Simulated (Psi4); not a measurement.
# CH2N2 (cyanamide) at CCSD/def2-TZVP

Aim: the vertical singlet–triplet gap of CH2N2 (cyanamide) at CCSD/def2-TZVP, from 2 runs. 

Program for the calculation: Psi4 1.11.

2 further runs of the same task are left out: 2 set aside as unsound or not needed.

## Step 1: The structure to begin with

The species is CH2N2 (5 atoms), meant as a singlet with charge 0. SMILES: `N#CN`. The coordinates come from a PBE0-D4/def2-TZVP relaxation.

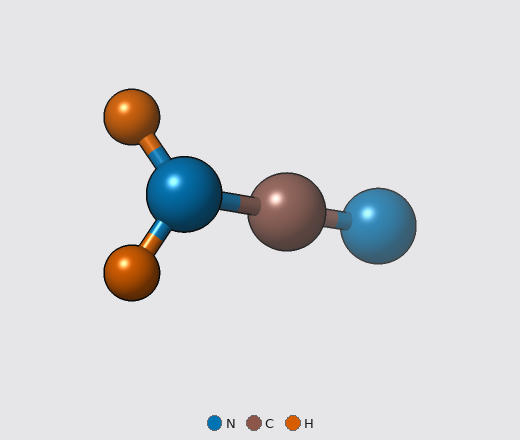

Viewed from a chosen angle; nitrogen blue, carbon brown, hydrogen orange.

## Step 2: A single-point energy at CCSD/def2-TZVP

Contents of ch2n2.dat:

```
memory 1.6 GB

molecule {
  0 1
  N      0.447810    -1.270520     1.345510
  C      0.216740    -0.523780     0.496350
  N     -0.007960     0.313840    -0.518670
  H     -0.900000     0.205110    -0.976640
  H      0.243420     1.275350    -0.346570
  units angstrom
  symmetry c1
  no_reorient
  no_com
}

set {
  basis           def2-TZVP
  reference       rhf
  puream          true
  e_convergence   1e-09
  d_convergence   1e-08
  scf_type        pk
  num_frozen_docc 3
}

e_tot, wfn = energy("ccsd", return_wfn=True)
```

Started as:

```bash
psi4 ch2n2.dat ch2n2.out -n 1
```

ch2n2.out, cut to the lines that bear on the results:

```text
[...]
  Running in c1 symmetry.
[...]
  Nuclear repulsion =   59.596520300164052
[...]
  Multiplicity = 1
[...]
  Nalpha       = 11
  Nbeta        = 11
[...]
    Number of basis functions: 105
[...]
   @RHF iter   1:  -147.84772159186738   -7.77834e-01   4.78801e-03 DIIS/ADIIS
[...]
   @RHF iter  12:  -147.97195237751833   -8.78231e-12   6.92166e-09 DIIS
[...]
    Orbital Energies [Eh]
    ---------------------
    Doubly Occupied:
       1A    -15.629618     2A    -15.560013     3A    -11.303689
       4A     -1.285945     5A     -1.191686     6A     -0.800831
       7A     -0.748380     8A     -0.579170     9A     -0.555094
      10A     -0.465733    11A     -0.416395
[...]
  @RHF Final Energy:  -147.97195237751833
   => Energetics <=
    Nuclear Repulsion Energy =             59.5965203001640518
    One-Electron Energy =                -318.0638336256611183
    Two-Electron Energy =                 110.4953609479787389
    Total Energy =                       -147.9719523775183347
[...]
 Multipole Moments:
 ------------------------------------------------------------------------------------
     Multipole            Electronic (a.u.)      Nuclear  (a.u.)        Total (a.u.)
 ------------------------------------------------------------------------------------
 L = 1.  Multiply by 2.5417464519 to convert [e a0] to [Debye]
 Dipole X            :         -7.7068349            7.0350913           -0.6717435
 Dipole Y            :         17.1708708          -15.7961829            1.3746879
 Dipole Z            :        -15.1808529           14.0647969           -1.1160560
 Magnitude           :                                                    1.8938287
[...]
      * MP2 total energy                      = -148.514108727500172
[...]
      * CCSD total energy                     = -148.521965613759818
[...]
```

Run time: 28 s. Hardware: 1 thread of Intel Xeon Platinum 8375C at 2.90GHz (Ice Lake), shared host; peak memory 1.4 GiB.

## Step 3: The triplet at the same level

Contents of job.inp:

```
memory 1.6 GB

molecule m {
  0 3
  N      0.447810    -1.270520     1.345510
  C      0.216740    -0.523780     0.496350
  N     -0.007960     0.313840    -0.518670
  H     -0.900000     0.205110    -0.976640
  H      0.243420     1.275350    -0.346570
  symmetry c1
}

set basis def2-TZVP
set reference uhf
set puream true
set e_convergence 1e-09
set d_convergence 1e-08
set scf_type pk
set num_frozen_docc 3
set maxiter 100

result, w = energy('ccsd', return_wfn=True)
```

Started as:

```bash
psi4 -i job.inp -o job.out -n 1
```

job.out, cut to the lines that bear on the results:

```text
[...]
  Running in c1 symmetry.
[...]
  Nuclear repulsion =   59.596520300164052
[...]
  Multiplicity = 3
[...]
  Nalpha       = 12
  Nbeta        = 10
[...]
    Number of basis functions: 105
[...]
   @UHF iter   1:  -147.59301959580648   -5.23132e-01   4.59726e-03 ADIIS/DIIS
[...]
   @UHF iter  22:  -147.75716606586872   -6.73595e-12   7.89260e-09 DIIS
[...]
   @S^2 Observed:                2.028023834E+00
[...]
    Orbital Energies [Eh]
    ---------------------
    Alpha Occupied:
       1A    -15.655793     2A    -15.567549     3A    -11.283517
       4A     -1.316158     5A     -1.241313     6A     -0.816772
       7A     -0.765210     8A     -0.618949     9A     -0.594908
      10A     -0.582898    11A     -0.484935    12A     -0.197962
    Alpha Virtual:
      13A      0.099254    14A      0.171054    15A      0.200207
      16A      0.218006    17A      0.309957    18A      0.333012
      19A      0.353805    20A      0.398797    21A      0.477799
      22A      0.489465    23A      0.507676    24A      0.533181
      25A      0.595553    26A      0.618344    27A      0.632356
[...]
  @UHF Final Energy:  -147.75716606586872
   => Energetics <=
    Nuclear Repulsion Energy =             59.5965203001640518
    One-Electron Energy =                -317.7588372530821061
    Two-Electron Energy =                 110.4051508870493166
    Total Energy =                       -147.7571660658687165
  UHF NO Occupations:
  HONO-2 :   10  A 1.9949079
  HONO-1 :   11  A 1.0000000
[...]
 Multipole Moments:
 ------------------------------------------------------------------------------------
     Multipole            Electronic (a.u.)      Nuclear  (a.u.)        Total (a.u.)
 ------------------------------------------------------------------------------------
 L = 1.  Multiply by 2.5417464519 to convert [e a0] to [Debye]
 Dipole X            :          0.3788375           -0.9770188           -0.5981813
 Dipole Y            :         -0.9571172            2.1997462            1.2426289
 Dipole Z            :          0.9383090           -1.9634884           -1.0251794
 Magnitude           :                                                    1.7184121
[...]
      * MP2 total energy                      = -148.246182496688618
[...]
      * CCSD total energy                     = -148.276402534828122
[...]
```

It took 2.2 min on 1 thread of Intel Xeon Platinum 8375C at 2.90GHz (Ice Lake), shared host; peak memory 1.4 GiB.

## Step 4: Outcome

Level: CCSD/def2-TZVP, 3 core orbitals frozen.

| quantity | value |
| --- | --- |
| singlet: total energy | -148.52197 Eh |
| singlet: HOMO energy (Hartree–Fock orbitals) | -11.33 eV |
| singlet: LUMO energy (Hartree–Fock orbitals) | 2.70 eV |
| singlet: HOMO–LUMO gap (Hartree–Fock orbitals) | 14.03 eV |
| singlet: correlation energy (3 core orbitals frozen) | -550.0 mEh |
| singlet: T1 diagnostic | 0.014 |
| triplet: total energy | -148.27640 Eh |
| triplet: HOMO energy (Hartree–Fock orbitals) (highest over α and β) | -5.39 eV |
| triplet: LUMO energy (Hartree–Fock orbitals) (lowest over α and β) | -0.01 eV |
| triplet: correlation energy (3 core orbitals frozen) | -519.2 mEh |
| triplet: ⟨S²⟩ of the reference determinant | 2.028 |
| triplet: T1 diagnostic | 0.050 |
| vertical energy of the triplet above the singlet | 6.682 eV |

At this shape the triplet lies 6.68 eV (645 kJ/mol) above the singlet. The T1 diagnostic (triplet) of 0.050 is above the customary mark for such species, so a single reference may not serve.
